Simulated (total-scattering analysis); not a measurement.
# Which pairs make the peaks of G(r)? The case of liquid Al₂O₃

Liquid Al₂O₃ at 2500 K, in a periodic box of 70 atoms; ab initio molecular dynamics, DFT, PBE, Gaussian and plane waves, DZVP-MOLOPT-SR basis, GTH potentials, 400 Ry, CSVR thermostat, no spin, fixed volume, run in CP2K. The density is 2.85 g/cm³. All curves are averages over 0.6 ps. That is long enough for bond lengths and angles, too short for slow changes of the network. It starts from the last frame of a classical run.

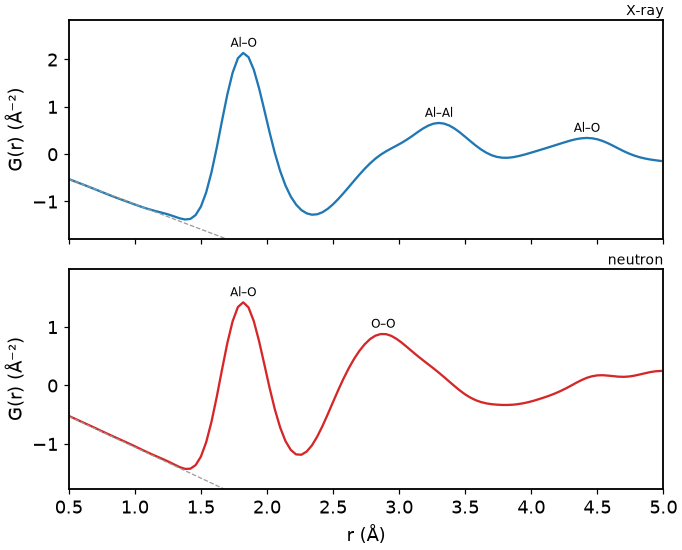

In the X-ray curve the peak at 1.82 Å comes mainly from Al–O pairs, that at 3.30 Å from Al–Al pairs and that at 4.42 Å from Al–O pairs. In the neutron curve the peak at 1.82 Å comes mainly from Al–O pairs and that at 2.88 Å from O–O pairs. X-rays bring out Al–Al (27 % of their weight at Q = 0, 8 % for neutrons), neutrons O–O (51 % against 23 %). At small r no two atoms meet, and G(r) follows −4πρ₀r (dashed) with ρ₀ = 0.0842 atoms per Å³. Measured curves are checked by that slope. The curves include the broadening of a measurement up to Q = 20 Å⁻¹ with a Lorch window.

Values given without a source come from calculations.

Run time: 72 min on 8 MPI ranks of Arm Neoverse V1, shared host (CP2K, dynamics, PBE, Al2O3, 70 atoms, basis DZVP).
